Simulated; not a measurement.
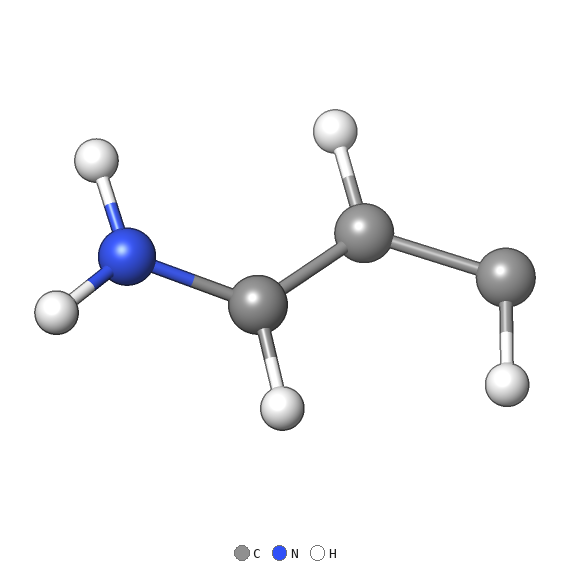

The geometry was computed by an optimisation with PBE0-D4/def2-TZVP. No frequency run is at hand to confirm it as a minimum. Level of theory: RKS PBE0-D4/def2-TZVPP.

Predict the main results.

The species is C₃H₅N.
- HOMO energy (Kohn–Sham orbital): −4.98 eV
- LUMO energy (Kohn–Sham orbital): −1.72 eV
- HOMO–LUMO gap: 3.26 eV
- dispersion correction: −10.9 kJ/mol

A run of the PBE0-D4/def2-TZVPP calculation behind this (9 atoms in its input) needed 3.1 s of wall time on 2 threads of Intel Xeon Platinum 8259CL. The host was shared, and the program was a development build.
